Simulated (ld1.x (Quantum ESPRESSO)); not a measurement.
**Nitrogen: generating and testing a TM potential**

Task: generate the file, and judge it by its errors in other configurations, its logarithmic derivatives, its ghosts and its cutoff.

Method: ld1.x (Quantum ESPRESSO) 7.5, PBEsol, scalar-relativistic.

### Step 1. The atom and the settings

The settings as typed:

| Property | Result |
| --- | --- |
| element | nitrogen (N, Z = 7) |
| type | norm-conserving Troullier–Martins (Kleinman–Bylander form) |
| frozen core | [He] |
| valence charge | 5 |
| reference configuration | 2s2 2p3 |
| partial waves | 2s (bound): rc 0.70 bohr; 2p (bound): rc 1.25 bohr; 3d channel at 0.15 Ry: rc 1.00 bohr |
| local potential | the d channel |
| core correction | a·sin(br)/r model core inside 0.50 bohr |

### Step 2. The generation run

File N.in:

```
 &input
   title='N', zed=7., rel=1, dft='PBESOL', iswitch=3,
   config='[He] 2s2 2p3 3d-2',
   nld=3, rlderiv=1.35, eminld=-3.0, emaxld=5.0, deld=0.02
 /
 &inputp
   pseudotype=2, tm=.true., lloc=2,
   nlcc=.true., rcore=0.50,
   file_pseudopw='N.UPF', file_wfcaegen='ae.wfc', file_wfcncgen='nc.wfc', file_beta='beta', file_chi='chi'
 /
3
2S  1  0   2.00   0.00  0.70  0.70  0.0
2P  2  1   3.00   0.00  1.25  1.25  0.0
3D  3  2  -2.00   0.15  1.00  1.00  0.0
 &test
   configts(1)='2s2 2p3'
 /
```

Launch:

```sh
$ ld1.x < N.in > N.out
```

What the program wrote to N.out (without the banner and most projector matrices):

```text
     Program LD1 v.7.5
     --------------------------- All-electron run ----------------------------

     N
     scalar relativistic calculation

     atomic number is  7.00
     dft =PBESOL   lsd =0 sic =0 latt =0  beta=0.20 tr2=1.0E-14
     Exchange-correlation= PBESOL
                           (   1   4  10   8   0   0   0)
     mesh =1085 r(mesh) =  99.89202 a.u. xmin = -7.00 dx = 0.01250
     1 Ry =  13.60569312 eV, c = 137.03599908

     n l     nl                  e(Ry)          e(Ha)          e(eV)
     1 0     1S 1( 2.00)       -28.1565       -14.0782      -383.0885
     2 0     2S 1( 2.00)        -1.3565        -0.6782       -18.4557
     2 1     2P 1( 3.00)        -0.5171        -0.2586        -7.0361

     final scf error:  9.3E-15 reached in  32 iterations

     Etot =    -108.483644 Ry,     -54.241822 Ha,   -1475.995173 eV

     Ekin =     108.209120 Ry,      54.104560 Ha,    1472.260086 eV
     Encl =    -255.679607 Ry,    -127.839804 Ha,   -3478.698271 eV
     Eh   =      51.672015 Ry,      25.836008 Ha,     703.033584 eV
     Exc  =     -12.685173 Ry,      -6.342587 Ha,    -172.590572 eV

     normalization and overlap integrals

     s(1S/1S) =  1.000000  <r> =   0.2302  <r2> =    0.0717  r(max) =   0.1483
     s(2S/2S) =  1.000000  <r> =   1.3234  <r2> =    2.1269  r(max) =   1.0167
     s(2P/2P) =  1.000000  <r> =   1.4836  <r2> =    2.9125  r(max) =   0.9793

     ------------------------ End of All-electron run ------------------------

     --------------------- Generating NC pseudopotential ---------------------

      Generating local pot.: lloc=2, matching radius rcloc =   1.0000

      Computing core charge for nlcc:

       r > 0.50 : true rho core
       r < 0.50 : rho core = a sin(br)/r    a=   3.45  b=   5.27

      Integrated core pseudo-charge :   0.44

      Wfc   2S  rcut= 0.708  Using Troullier-Martins method

      Wfc   2P  rcut= 1.257  Using Troullier-Martins method

     ------------------- End of pseudopotential generation -------------------

     [... the all-electron block is printed once more ...]


     Computing logarithmic derivative in   1.34697
     Computing logarithmic derivative in   1.34697
     Computing the partial wave expansion
     R is outside the sphere for l=    0 j= 0.00
     R is outside the sphere for l=    1 j= 0.00
       no projector for channel:   2

     ---------------------- Testing the pseudopotential ----------------------

     N
     scalar relativistic calculation

     atomic number is  7.00   valence charge is  5.00
     dft =PBESOL   lsd =0 sic =0 latt =0  beta=0.20 tr2=1.0E-14
     mesh =1085 r(mesh) =  99.89202 xmin = -7.00 dx = 0.01250

     n l     nl             e AE (Ry)        e PS (Ry)    De AE-PS (Ry)
     1 0     2S   1( 2.00)       -1.35647       -1.35646       -0.00001
     2 1     2P   1( 3.00)       -0.51714       -0.51715        0.00001

     eps = 1.9E-15  iter =  4

     Etot =    -108.483644 Ry,     -54.241822 Ha,   -1475.995173 eV
     Etotps =   -19.904633 Ry,      -9.952317 Ha,    -270.816329 eV

     Ekin =      12.705694 Ry,       6.352847 Ha,     172.869771 eV
     Encl =     -45.251787 Ry,     -22.625893 Ha,    -615.681927 eV
     Ehrt =      16.268441 Ry,       8.134220 Ha,     221.343414 eV
     Ecxc =      -5.185409 Ry,      -2.592704 Ha,     -70.551077 eV
     (Ecc =      -0.629028 Ry,      -0.314514 Ha,      -8.558365 eV)
     Epseu=       1.558428 Ry,       0.779214 Ha,      21.203491 eV

     ---------------------- End of pseudopotential test ----------------------
```

It took 0.61 s on 1 thread of Neoverse-V2, shared host. (Generation and the later configuration tests together.)

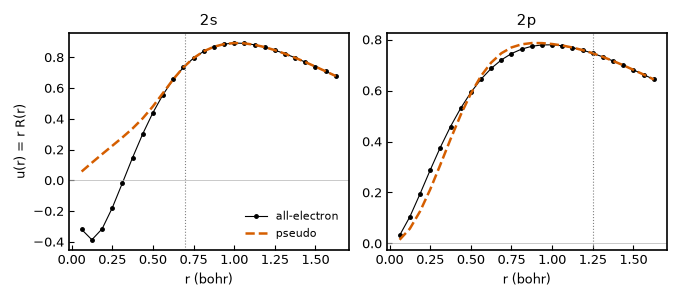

Bound waves of the atom and their pseudo partners (2s, 2p), with the matching radii dotted. The curves join 26 sampled radii.

### Step 3. Configuration tests

File N.test.in:

```
 &input
   title='N', zed=7., rel=1, dft='PBESOL', iswitch=2,
   config='[He] 2s2 2p3 3d-2'
 /
 &test
   file_pseudo='N.UPF', nconf=8,
   configts(1)='2s2 2p3',
   configts(2)='2s2 2p2',
   configts(3)='2s2 2p1',
   configts(4)='2s2 2p0',
   configts(5)='2s1 2p4',
   configts(6)='2s0 2p5',
   configts(7)='2s2 2p3.3',
   configts(8)='2s1 2p3'
 /
```

Launch:

```sh
$ ld1.x < N.test.in > N.test.out
```

N.test.out, the pseudopotential blocks:

```text
     ---------------------- Testing the pseudopotential ----------------------

     N
     scalar relativistic calculation

     atomic number is  7.00   valence charge is  5.00
     dft =PBESOL   lsd =0 sic =0 latt =0  beta=0.20 tr2=1.0E-14
     mesh =1085 r(mesh) =  99.89202 xmin = -7.00 dx = 0.01250

     n l     nl             e AE (Ry)        e PS (Ry)    De AE-PS (Ry)
     1 0     2S   1( 2.00)       -1.35647       -1.35646       -0.00001
     2 1     2P   1( 3.00)       -0.51714       -0.51715        0.00001

     eps = 6.1E-15  iter =  4

     Etot =    -108.483644 Ry,     -54.241822 Ha,   -1475.995173 eV
     Etotps =   -19.904633 Ry,      -9.952317 Ha,    -270.816329 eV

     Ekin =      12.705694 Ry,       6.352847 Ha,     172.869768 eV
     Encl =     -45.251787 Ry,     -22.625893 Ha,    -615.681923 eV
     Ehrt =      16.268441 Ry,       8.134220 Ha,     221.343412 eV
     Ecxc =      -5.185409 Ry,      -2.592704 Ha,     -70.551077 eV
     (Ecc =      -0.629028 Ry,      -0.314514 Ha,      -8.558365 eV)
     Epseu=       1.558428 Ry,       0.779214 Ha,      21.203491 eV

     ---------------------- End of pseudopotential test ----------------------

     ---------------------- Testing the pseudopotential ----------------------

     N
     scalar relativistic calculation

     atomic number is  7.00   valence charge is  5.00
     dft =PBESOL   lsd =0 sic =0 latt =0  beta=0.20 tr2=1.0E-14
     mesh =1085 r(mesh) =  99.89202 xmin = -7.00 dx = 0.01250

     n l     nl             e AE (Ry)        e PS (Ry)    De AE-PS (Ry)
     1 0     2S   1( 2.00)       -2.37440       -2.37427       -0.00013
     2 1     2P   1( 2.00)       -1.51394       -1.51259       -0.00135

     eps = 1.3E-15  iter =  7

     Etot =    -107.489880 Ry,     -53.744940 Ha,   -1462.474315 eV
     Etotps =   -18.911258 Ry,      -9.455629 Ha,    -257.300766 eV
     dEtot_ae =       0.993765 Ry
     dEtot_ps =       0.993376 Ry,   Delta E=       0.000389 Ry

     Ekin =      10.999679 Ry,       5.499840 Ha,     149.658261 eV
     Encl =     -38.991553 Ry,     -19.495776 Ha,    -530.507101 eV
     Ehrt =      11.531849 Ry,       5.765924 Ha,     156.898797 eV
     Ecxc =      -4.414020 Ry,      -2.207010 Ha,     -60.055796 eV
     (Ecc =      -0.629028 Ry,      -0.314514 Ha,      -8.558365 eV)
     Epseu=       1.962787 Ry,       0.981393 Ha,      26.705073 eV

     ---------------------- End of pseudopotential test ----------------------

     ---------------------- Testing the pseudopotential ----------------------

     N
     scalar relativistic calculation

     atomic number is  7.00   valence charge is  5.00
     dft =PBESOL   lsd =0 sic =0 latt =0  beta=0.20 tr2=1.0E-14
     mesh =1085 r(mesh) =  99.89202 xmin = -7.00 dx = 0.01250

     n l     nl             e AE (Ry)        e PS (Ry)    De AE-PS (Ry)
     1 0     2S   1( 2.00)       -3.59861       -3.59550       -0.00312
     2 1     2P   1( 1.00)       -2.74620       -2.73753       -0.00867  !

     eps = 1.9E-15  iter =  6

     Etot =    -105.377725 Ry,     -52.688863 Ha,   -1433.736992 eV
     Etotps =   -16.803244 Ry,      -8.401622 Ha,    -228.619779 eV
     dEtot_ae =       3.105919 Ry
     dEtot_ps =       3.101389 Ry,   Delta E=       0.004530 Ry

     Ekin =       7.943779 Ry,       3.971890 Ha,     108.080621 eV
     Encl =     -30.867766 Ry,     -15.433883 Ha,    -419.977358 eV
     Ehrt =       6.988573 Ry,       3.494286 Ha,      95.084374 eV
     Ecxc =      -3.461443 Ry,      -1.730721 Ha,     -47.095330 eV
     (Ecc =      -0.629028 Ry,      -0.314514 Ha,      -8.558365 eV)
     Epseu=       2.593614 Ry,       1.296807 Ha,      35.287914 eV

     ---------------------- End of pseudopotential test ----------------------

     ---------------------- Testing the pseudopotential ----------------------

     N
     scalar relativistic calculation

     atomic number is  7.00   valence charge is  5.00
     dft =PBESOL   lsd =0 sic =0 latt =0  beta=0.20 tr2=1.0E-14
     mesh =1085 r(mesh) =  99.89202 xmin = -7.00 dx = 0.01250

     n l     nl             e AE (Ry)        e PS (Ry)    De AE-PS (Ry)
     1 0     2S   1( 2.00)       -4.98722       -4.97233       -0.01489  !
     2 1     2P   1( 0.00)       -4.17580       -4.14319       -0.03262  !

     eps = 2.4E-16  iter =  9

     Etot =    -101.931767 Ry,     -50.965884 Ha,   -1386.852346 eV
     Etotps =   -13.375727 Ry,      -6.687863 Ha,    -181.986030 eV
     dEtot_ae =       6.551877 Ry
     dEtot_ps =       6.528907 Ry,   Delta E=       0.022970 Ry

     Ekin =       3.460331 Ry,       1.730165 Ha,      47.080197 eV
     Encl =     -21.121162 Ry,     -10.560581 Ha,    -287.368047 eV
     Ehrt =       3.248342 Ry,       1.624171 Ha,      44.195947 eV
     Ecxc =      -2.412407 Ry,      -1.206203 Ha,     -32.822463 eV
     (Ecc =      -0.629028 Ry,      -0.314514 Ha,      -8.558365 eV)
     Epseu=       3.449169 Ry,       1.724585 Ha,      46.928336 eV

     ---------------------- End of pseudopotential test ----------------------

     ---------------------- Testing the pseudopotential ----------------------

     N
     scalar relativistic calculation

     atomic number is  7.00   valence charge is  5.00
     dft =PBESOL   lsd =0 sic =0 latt =0  beta=0.20 tr2=1.0E-14
     mesh =1085 r(mesh) =  99.89202 xmin = -7.00 dx = 0.01250

     n l     nl             e AE (Ry)        e PS (Ry)    De AE-PS (Ry)
     1 0     2S   1( 1.00)       -1.38978       -1.38902       -0.00076
     2 1     2P   1( 4.00)       -0.54835       -0.54872        0.00037

     eps = 1.1E-15  iter =  7

     Etot =    -107.643238 Ry,     -53.821619 Ha,   -1464.560865 eV
     Etotps =   -19.064795 Ry,      -9.532397 Ha,    -259.389749 eV
     dEtot_ae =       0.840406 Ry
     dEtot_ps =       0.839838 Ry,   Delta E=       0.000568 Ry

     Ekin =      15.052790 Ry,       7.526395 Ha,     204.803644 eV
     Encl =     -45.258586 Ry,     -22.629293 Ha,    -615.774426 eV
     Ehrt =      16.092122 Ry,       8.046061 Ha,     218.944472 eV
     Ecxc =      -5.146363 Ry,      -2.573181 Ha,     -70.019834 eV
     (Ecc =      -0.629028 Ry,      -0.314514 Ha,      -8.558365 eV)
     Epseu=       0.195242 Ry,       0.097621 Ha,       2.656396 eV

     ---------------------- End of pseudopotential test ----------------------

     ---------------------- Testing the pseudopotential ----------------------

     N
     scalar relativistic calculation

     atomic number is  7.00   valence charge is  5.00
     dft =PBESOL   lsd =0 sic =0 latt =0  beta=0.20 tr2=1.0E-14
     mesh =1085 r(mesh) =  99.89202 xmin = -7.00 dx = 0.01250

     n l     nl             e AE (Ry)        e PS (Ry)    De AE-PS (Ry)
     1 0     2S   1( 0.00)       -1.42028       -1.41842       -0.00186
     2 1     2P   1( 5.00)       -0.57697       -0.57742        0.00045

     eps = 2.1E-15  iter =  7

     Etot =    -106.800849 Ry,     -53.400424 Ha,   -1453.099576 eV
     Etotps =   -18.224120 Ry,      -9.112060 Ha,    -247.951782 eV
     dEtot_ae =       1.682795 Ry
     dEtot_ps =       1.680513 Ry,   Delta E=       0.002282 Ry

     Ekin =      17.426346 Ry,       8.713173 Ha,     237.097521 eV
     Encl =     -45.289376 Ry,     -22.644688 Ha,    -616.193348 eV
     Ehrt =      15.932920 Ry,       7.966460 Ha,     216.778413 eV
     Ecxc =      -5.114769 Ry,      -2.557385 Ha,     -69.589981 eV
     (Ecc =      -0.629028 Ry,      -0.314514 Ha,      -8.558365 eV)
     Epseu=      -1.179241 Ry,      -0.589620 Ha,     -16.044386 eV

     ---------------------- End of pseudopotential test ----------------------

     ---------------------- Testing the pseudopotential ----------------------

     N
     scalar relativistic calculation

     atomic number is  7.00   valence charge is  5.00
     dft =PBESOL   lsd =0 sic =0 latt =0  beta=0.20 tr2=1.0E-14
     mesh =1085 r(mesh) =  99.89202 xmin = -7.00 dx = 0.01250

     n l     nl             e AE (Ry)        e PS (Ry)    De AE-PS (Ry)
     1 0     2S   1( 2.00)       -1.10263       -1.10253       -0.00010
     2 1     2P   1( 3.30)       -0.27380       -0.27383        0.00003

     eps = 6.1E-16  iter =  7

     Etot =    -108.601532 Ry,     -54.300766 Ha,   -1477.599118 eV
     Etotps =   -20.022535 Ry,     -10.011267 Ha,    -272.420465 eV
     dEtot_ae =      -0.117888 Ry
     dEtot_ps =      -0.117902 Ry,   Delta E=       0.000014 Ry

     Ekin =      12.970323 Ry,       6.485161 Ha,     176.470233 eV
     Encl =     -46.707727 Ry,     -23.353863 Ha,    -635.490995 eV
     Ehrt =      17.597777 Ry,       8.798889 Ha,     239.429958 eV
     Ecxc =      -5.365965 Ry,      -2.682982 Ha,     -73.007670 eV
     (Ecc =      -0.629028 Ry,      -0.314514 Ha,      -8.558365 eV)
     Epseu=       1.483056 Ry,       0.741528 Ha,      20.178009 eV

     ---------------------- End of pseudopotential test ----------------------

     ---------------------- Testing the pseudopotential ----------------------

     N
     scalar relativistic calculation

     atomic number is  7.00   valence charge is  5.00
     dft =PBESOL   lsd =0 sic =0 latt =0  beta=0.20 tr2=1.0E-14
     mesh =1085 r(mesh) =  99.89202 xmin = -7.00 dx = 0.01250

     n l     nl             e AE (Ry)        e PS (Ry)    De AE-PS (Ry)
     1 0     2S   1( 1.00)       -2.38344       -2.38350        0.00006
     2 1     2P   1( 3.00)       -1.52190       -1.52240        0.00049

     eps = 1.6E-15  iter =  7

     Etot =    -106.628866 Ry,     -53.314433 Ha,   -1450.759623 eV
     Etotps =   -18.049860 Ry,      -9.024930 Ha,    -245.580850 eV
     dEtot_ae =       1.854779 Ry
     dEtot_ps =       1.854774 Ry,   Delta E=       0.000005 Ry

     Ekin =      13.721195 Ry,       6.860598 Ha,     186.686373 eV
     Encl =     -39.249203 Ry,     -19.624602 Ha,    -534.012612 eV
     Ehrt =      11.483851 Ry,       5.741925 Ha,     156.245751 eV
     Ecxc =      -4.404806 Ry,      -2.202403 Ha,     -59.930433 eV
     (Ecc =      -0.629028 Ry,      -0.314514 Ha,      -8.558365 eV)
     Epseu=       0.399103 Ry,       0.199551 Ha,       5.430070 eV

     ---------------------- End of pseudopotential test ----------------------
```

Excitation and ionisation energies from 2s2 2p3, with the error of the potential.

```tsv
valence configuration	charge	ΔE all-electron (eV)	error AE − PS (meV)
2s2 2p2	+1	13.521	+5.3
2s2 2p1	+2	42.258	+62
2s2 2p0	+3	89.143	+313
2s1 2p4	0	11.434	+7.7
2s0 2p5	0	22.896	+31
2s2 2p3.3	-0.3	-1.604	+0.2
2s1 2p3	+1	25.236	+0.1
```

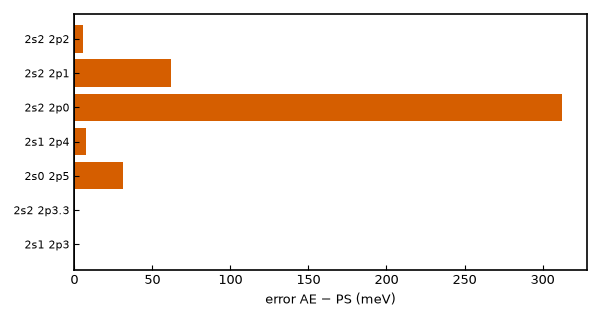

Error of the potential in each test configuration.

### Step 4. Scattering by logarithmic derivatives

Taken from the files of the generation run. The phase is arctan(r·u′/u) with u = r·R, unwrapped, with energies in Ry. A pole is an energy at which the radial function vanishes at the test radius. The pseudo phase is shifted by a multiple of π to meet the all-electron one at the reference energy. Levels narrower than the energy grid can be missing from the poles. The last column is the largest difference on the grid between −1 and +1 Ry.

```tsv
channel	radius (bohr)	reference (Ry)	poles AE	poles PS	window around the reference with phases within 0.05 rad (Ry)	largest difference near zero (rad)
s	1.35	-1.36	2.61	2.52	the whole range	0.003
p	1.35	-0.52	2.48	2.51	the whole range	0.002
d	1.35	0.15	none	none	the whole range	0.000
```

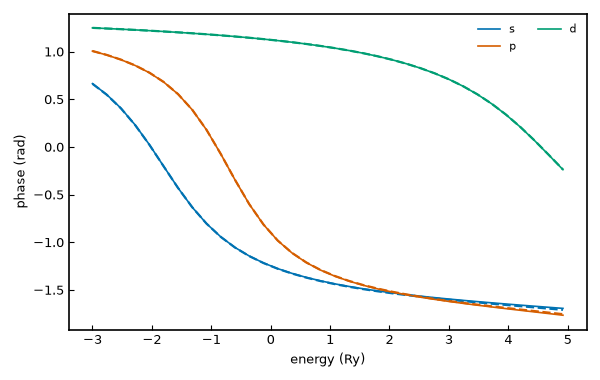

Phases by channel: all-electron solid, pseudo dashed.

### Step 5. Cutoff and ghost test in a Bessel basis

A separate test, outside the generator: the pseudo-atom's Hamiltonian at the reference potential is diagonalised in spherical Bessel functions j_l(qr) that vanish at 20 bohr, with q² up to the cutoff.

All-electron valence levels (Ry): 2s -1.3565, 2p -0.5171. The lowest levels of each channel (Ry) by cutoff; the last column sums, over occupied levels, occupation times the distance from the level at 400 Ry. A positive value at high cutoff is not a bound level.

| cutoff (Ry) | s #1 | p #1 | d #1 | f #1 | Σ f·Δε (mRy) |
| --- | --- | --- | --- | --- | --- |
| 8 | -1.2360 | -0.1130 | 0.0771 | 0.1195 | 1453.2 |
| 15 | -1.2464 | -0.2482 | 0.0771 | 0.1195 | 1026.7 |
| 25 | -1.2932 | -0.3751 | 0.0771 | 0.1195 | 552.5 |
| 40 | -1.3340 | -0.4732 | 0.0771 | 0.1195 | 176.5 |
| 55 | -1.3397 | -0.5085 | 0.0771 | 0.1195 | 59.3 |
| 90 | -1.3436 | -0.5169 | 0.0771 | 0.1195 | 26.1 |
| 120 | -1.3509 | -0.5171 | 0.0771 | 0.1195 | 11.1 |
| 140 | -1.3539 | -0.5171 | 0.0771 | 0.1195 | 5.0 |
| 180 | -1.3550 | -0.5172 | 0.0771 | 0.1195 | 2.7 |
| 260 | -1.3557 | -0.5172 | 0.0771 | 0.1195 | 1.2 |
| 300 | -1.3562 | -0.5172 | 0.0771 | 0.1195 | 0.3 |
| 400 | -1.3563 | -0.5172 | 0.0771 | 0.1195 | 0.0 |

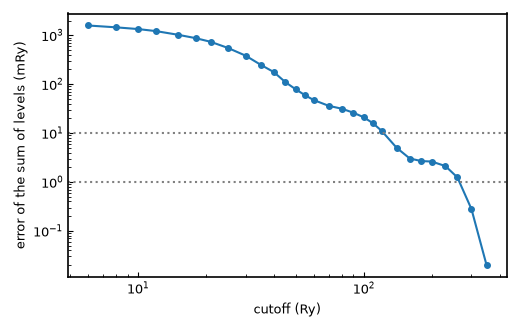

Occupation-weighted error of the valence levels against the cutoff; the dotted lines mark 10 and 1 mRy.

The sum stays within 10 mRy from 140 Ry and within 1 mRy from 300 Ry. The sum leaves out empty levels, which can need more. Ghost test: no level below the all-electron spectrum of its channel (s, p, d, f tested).

### Step 6. What came out

```
                                                quantity                  value
               cutoffs for 10 and 1 mRy, occupied levels      140 Ry and 300 Ry
                                            bound ghosts             none found
                            largest test error (AE − PS)  +313 meV, for 2s2 2p0
largest phase difference near zero energy, channels read              0.003 rad
```

In words: By total energies transferability is poor: the largest error is 313 meV on 89.1 eV, for 2s2 2p0. That test lies far up in energy; among those under 40 eV, nearer to bonding, the largest error is 31 meV. By its cutoff, 140 Ry for the looser tolerance, it is very hard. The slowest occupied level is 2s: taken alone it needs 260 Ry to come within 1 mRy, against 80 Ry for 2p. It is free of bound ghosts as far as tested. Near zero energy the phases of the channels with partial waves agree within 0.003 rad.
